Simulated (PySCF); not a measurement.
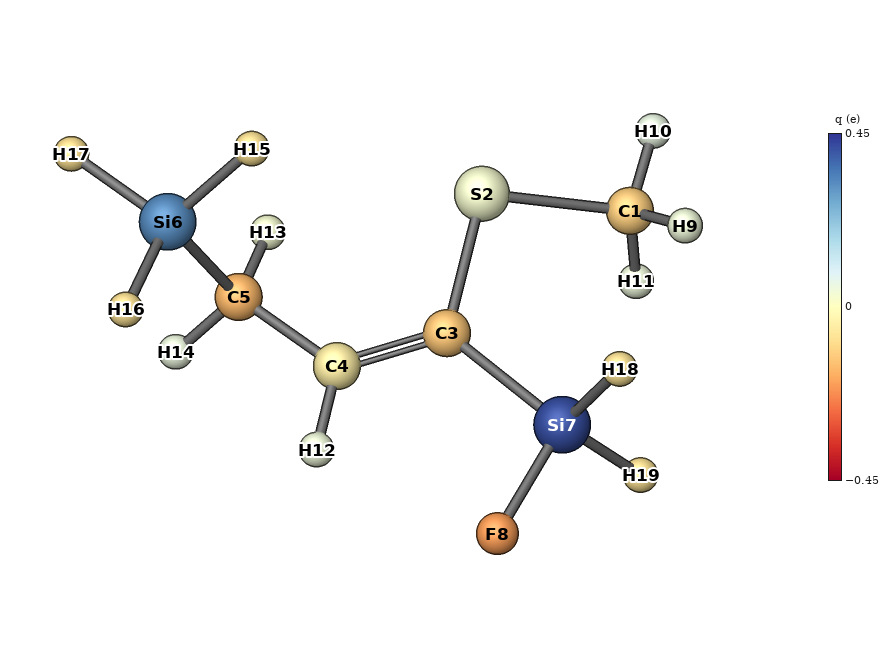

Atoms are coloured by their Hirshfeld charges. The computed structure is the end point of a GFN2-xTB optimisation. No frequency run is at hand to confirm it as a minimum. Method: PBE0/pcSseg-1, gas phase (PySCF 2.14.0).

Question: Which atom carries the highest charge (most positive or least negative)?

Answer: Si7 (0.41 e).

Question: And the lowest?

Answer: F8 (−0.20 e).

List the Hirshfeld charges.

```json
{"atom": "C1", "value (e)": "−0.12"}
{"atom": "S2", "value (e)": "0.03"}
{"atom": "C3", "value (e)": "−0.13"}
{"atom": "C4", "value (e)": "−0.04"}
{"atom": "C5", "value (e)": "−0.16"}
{"atom": "Si6", "value (e)": "0.32"}
{"atom": "Si7", "value (e)": "0.41"}
{"atom": "F8", "value (e)": "−0.20"}
{"atom": "H9", "value (e)": "0.05"}
{"atom": "H10", "value (e)": "0.06"}
{"atom": "H11", "value (e)": "0.05"}
{"atom": "H12", "value (e)": "0.04"}
{"atom": "H13", "value (e)": "0.03"}
{"atom": "H14", "value (e)": "0.05"}
{"atom": "H15", "value (e)": "−0.07"}
{"atom": "H16", "value (e)": "−0.08"}
{"atom": "H17", "value (e)": "−0.08"}
{"atom": "H18", "value (e)": "−0.07"}
{"atom": "H19", "value (e)": "−0.08"}
```

The geometry is semi-empirical. Around Si such bond lengths and angles can be off by a tenth of an ångström or more and by several degrees, and values that hang on the shape move with them.

Cost: the PBE0/pcSseg-1 NMR shielding run behind this (19 atoms in its input) took 79 s (wall time) on one thread of Arm Neoverse N1, with a peak memory of 0.94 GiB. The host was shared with other jobs, which can slow a run.
